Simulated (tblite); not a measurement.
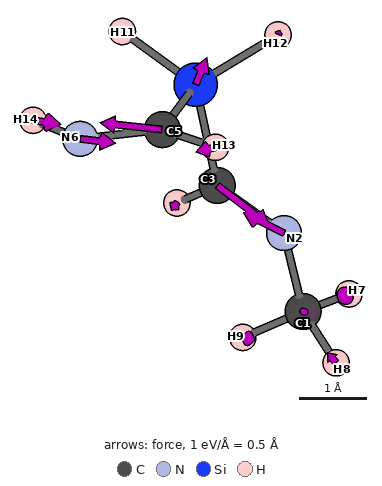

Starting geometry of C₃H₈N₂Si with the computed forces as purple arrows. The picture is a ball-and-stick view, seen from a free direction.

These are results of tblite, GFN2-xTB geometry optimisation, gas phase, not measurements. 

### Is this structure relaxed? If not, where do the atoms go?

It isn't relaxed: the largest force vector, on a C atom, is 2.03 eV/Å. The final displacements have little in common with the starting forces (cosine between the two patterns 0.17). Over 123 geometry steps the energy falls by 7.32 kcal/mol. The largest move after the best rigid fit is that of an H atom, 0.83 Å. By element the largest moves are H 0.83 Å, N 0.52 Å, C 0.33 Å, Si 0.13 Å. Near-neighbour distances that change, for instance: C–Si 1.849 → 1.887 Å, C–Si 1.876 → 1.914 Å, C–H 1.127 → 1.091 Å, C–N 1.287 → 1.258 Å. Bond angles that change, for instance: Si–C–N 120.7° → 129.2°, N–C–H 122.0° → 114.1°, H–C–H 103.3° → 109.6°. Groups turn about C–Si by about 35°, C–N by about 30°, C–Si by about 25°. The run took 0.67 s on 1 thread of Arm Neoverse V1, on a shared host.
